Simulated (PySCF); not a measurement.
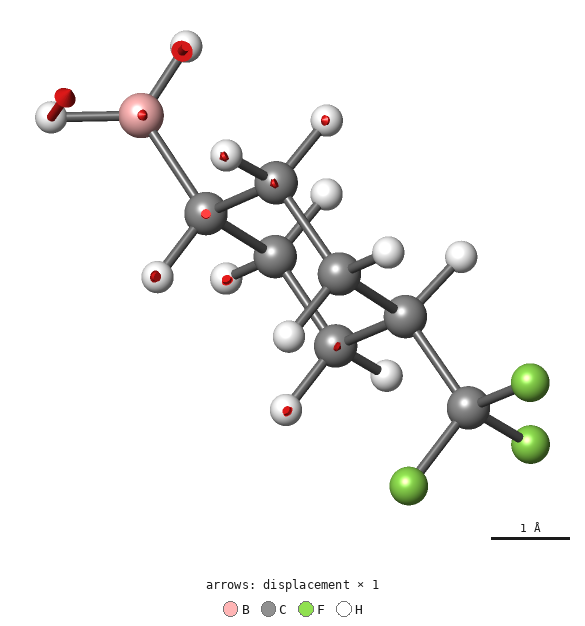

This is a relaxation of C7H12BF3. The starting structure is drawn; red arrows show the displacements, at their true length. The two geometries are superimposed by the best rigid fit.

A ball-and-stick model, seen from a free direction.

The start comes from GFN2-xTB. Its atoms were then displaced at random by about 0.01 Å.

These are results of PySCF, PBE0-D3(BJ)/def2-SVP geometry optimisation, gas phase, not measurements. 

Describe the change and its energy.

Answer. The largest move after the best rigid fit is that of an H atom, 0.82 Å. By element the largest moves are H 0.82 Å, B 0.11 Å, C 0.09 Å, F 0.08 Å. Some distances before and after: B–H 1.125 → 1.212 Å, B–C 1.613 → 1.561 Å, C–C 1.475 → 1.524 Å, B–H 1.168 → 1.211 Å. Bond angles that change, for instance: B–C–C 110.6° → 103.9°, B–C–C 110.6° → 116.3°, H–B–H 122.9° → 118.6°. Groups turn about B–C by about 40°. Over 19 geometry steps the energy falls by 28.7 kJ/mol.

Time and hardware: the PBE0-D3(BJ)/def2-SVP geometry optimisation behind this (23 atoms in its input) needed 9.2 min on one thread of Arm Neoverse V1, with a peak memory of 1 GiB. The host was shared with other jobs.
